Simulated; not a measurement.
# F2GeH4NO: the cost of one run

All numbers below are computed with an electronic-structure code (UHF/def2-SVP).

**1. Starting point**

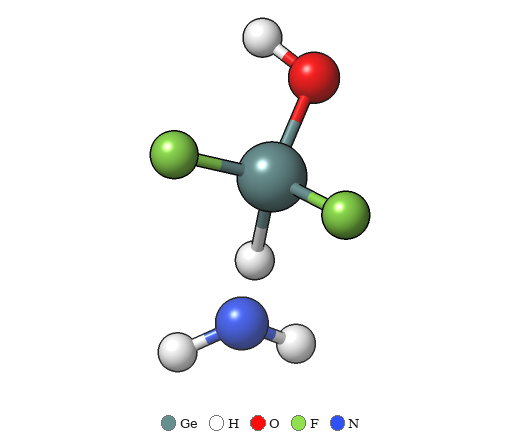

The starting structure, seen from a free direction (germanium teal, hydrogen white, oxygen red, fluorine green, nitrogen blue).

Structure file:

```xyz
9

Ge    0.0000    0.0000    0.0000
H     0.0000    0.0000    1.8000
O     1.6691    0.0000   -0.5894
H     1.9855   -0.9521   -0.7061
F    -0.7913    1.3709   -0.5594
F    -0.7913   -1.3709   -0.5594
N     0.0000    0.0000    3.1600
H    -0.4960   -0.7725    3.6900
H     0.4960    0.7725    3.6900
```

**2. Pulling towards end A**

Springs on the bonds that form and break draw the guess towards this end; the thresholds are loose.

Contents of input.yaml:

```yaml
crystal:
  periodic: [false, false, false]
  atoms:
    - { symbol: Ge, position_ang: [0.0, 0.0, 0.0] }
    - { symbol: H, position_ang: [0.0, 0.0, 1.8] }
    - { symbol: O, position_ang: [1.6691, 0.0, -0.5894] }
    - { symbol: H, position_ang: [1.9855, -0.9521, -0.7061] }
    - { symbol: F, position_ang: [-0.7913, 1.3709, -0.5594] }
    - { symbol: F, position_ang: [-0.7913, -1.3709, -0.5594] }
    - { symbol: "N", position_ang: [0.0, 0.0, 3.16] }
    - { symbol: H, position_ang: [-0.496, -0.7725, 3.69] }
    - { symbol: H, position_ang: [0.496, 0.7725, 3.69] }
magnetization:
  spin_polarized: true
  initial_magnetization: 1
basis:
  gaussian: { orbitals: def2-SVP }
hamiltonian:
  xc: hf
relax:
  f_tol: 0.15
  max_steps: 25
  restrain:
    - { distance: [1, 6], at: 2.26, k: 30.0 }
    - { distance: [0, 1], at: 1.55, k: 30.0 }
```

Launch:

```
dft run input.yaml --threads 4 --pin off --max-ram 5120MiB --backend cpu --events-out ev --progress --plain --runs-dir out
```

What time and memory should one allow on 4 threads of Arm Neoverse V2, shared host?

About 25 s, with a peak of 0.34 GiB.
